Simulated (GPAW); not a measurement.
# What passes: B chain with one C atom in line

The transmission of a B chain with one C atom in line, at zero bias (PBE in GPAW, DZP basis). The grey steps count the channels that the perfect lead has open at each energy, the most that could pass. The atoms stand where they were built, without relaxation. Both spins are treated alike.

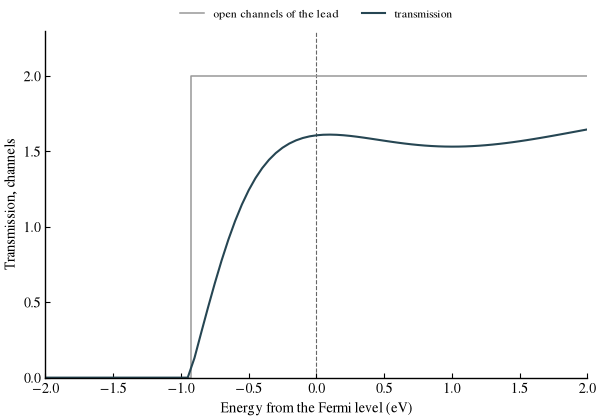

At the Fermi level the lead offers two channels for each spin, of which 1.61 get through. That makes a conductance of 1.61 G₀ (G₀ = 2e²/h). The leads are straight, evenly spaced chains, which a free chain of such atoms needn't be.

Unless a measurement is named, the values are calculated.

The run (GPAW, transmission, PBE, LCAO, B12C, 13 atoms, k-mesh 1×1×4, basis dzp, transverse mesh 1×1) took 49 s on 1 thread of Arm Neoverse N1, shared host.
